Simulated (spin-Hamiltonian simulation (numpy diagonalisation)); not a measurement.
# Which parameter changed? EPR of Pb³⁺

Both are simulated powder spectra of Pb³⁺ (an ion with a single 6s electron) at 9.6 GHz, from spin Hamiltonians that differ in one respect. Spectrum 1 has spin S = 1/2; g = 2.0254, 2.0234 and 2.0256 along x, y and z; A(²⁰⁷Pb) = 31720 MHz for the 22.1 % of Pb atoms that are ²⁰⁷Pb.

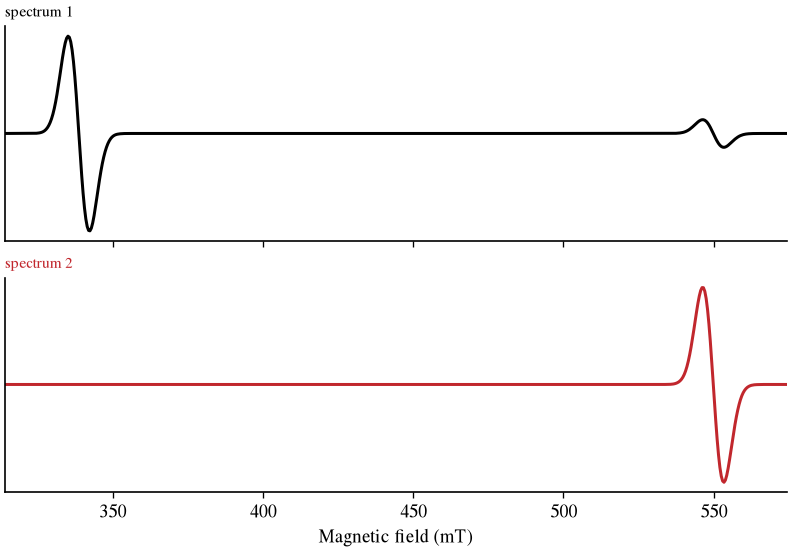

**Which parameter differs in spectrum 2?**

One sample has natural isotopes, the other (second curve) is enriched in ²⁰⁷Pb, whose nuclear spin is 1/2. In the enriched sample the intensity moves into the two hyperfine components. Neighbouring atoms are taken to have no nuclear spin in either spectrum.
